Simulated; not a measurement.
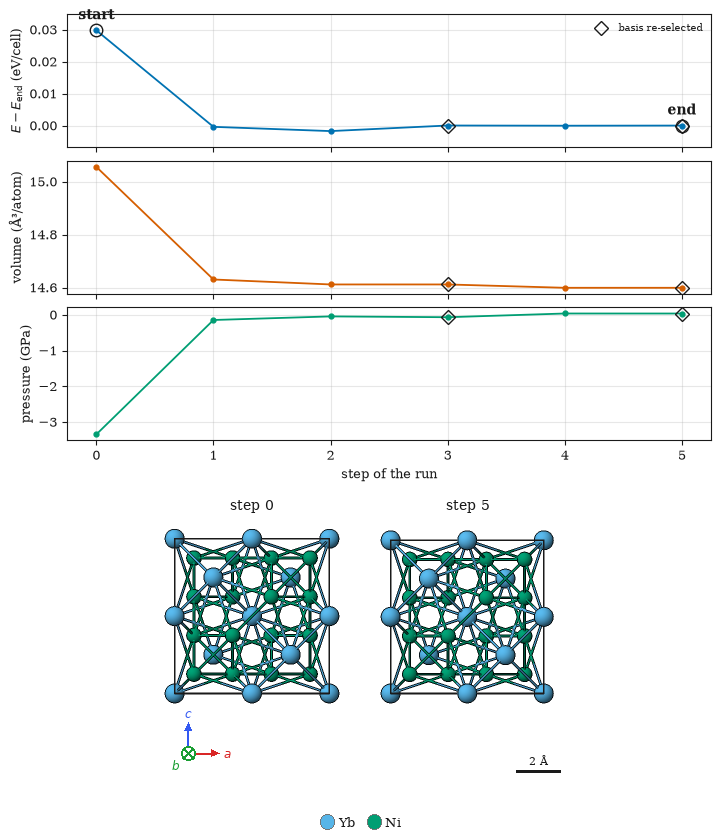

First and last geometry of a relaxation of crystalline YbNi$_{2}$ (a generated structure, set up in Fd-3m), with the history of the run. Style: ball-and-stick. Shown: the conventional cell (4 times the calculation's cell), along the b axis. Lengths and directions refer to the drawn axes.

The calculation used an electronic-structure code, DFT r2SCAN, scalar-relativistic, plane waves, PAW. (plane-wave cutoff 500 eV; k-point mesh 8 × 8 × 8; occupations gaussian; smearing width 0.05 eV; collinear spin; cell and atoms relaxed; force threshold 0.005 eV/Å; at most 80 steps)

Q: Read the history and describe the run.

A: It converged. No atom moves by more than 0.005 Å relative to the cell. Cell: a = b = c 7.123 → 7.050 Å (−1.0 %). Volume −3.0 %. Among the contacts that change: Yb–Yb 3.084 → 3.053 Å, Ni–Yb 2.953 → 2.923 Å, Ni–Ni 2.518 → 2.492 Å. The space group stays Fd-3m (No. 227). After 3 accepted moves (5 points after the start) the energy has fallen by 29.8 meV per cell of the calculation. All forces vanish by symmetry, so only the cell relaxes. Pressure: −3.35 GPa at the start and 0.04 GPa at the end. The SCF was repeated twice at an unchanged geometry on a basis and grid sized afresh for the cell, which shifted the energy by 1.7 meV per cell of the calculation at most. Cost: 3.8 min on 8 threads of Arm Neoverse V2 (shared host), peak memory 2.2 GiB.

| step | E − E(0), meV/atom | pressure, GPa | volume, Å³/atom | note |
| --- | --- | --- | --- | --- |
| 0 | 0.00 | -3.35 | 15.056 |  |
| 1 | -5.03 | -0.15 | 14.630 |  |
| 2 | -5.25 | -0.05 | 14.612 |  |
| 3 | -4.96 | -0.07 | 14.612 | same geometry, new basis |
| 4 | -4.97 | 0.04 | 14.599 |  |
| 5 | -4.96 | 0.04 | 14.599 | same geometry, new basis |

Limits of the set-up: 4f states are treated without a Hubbard U.
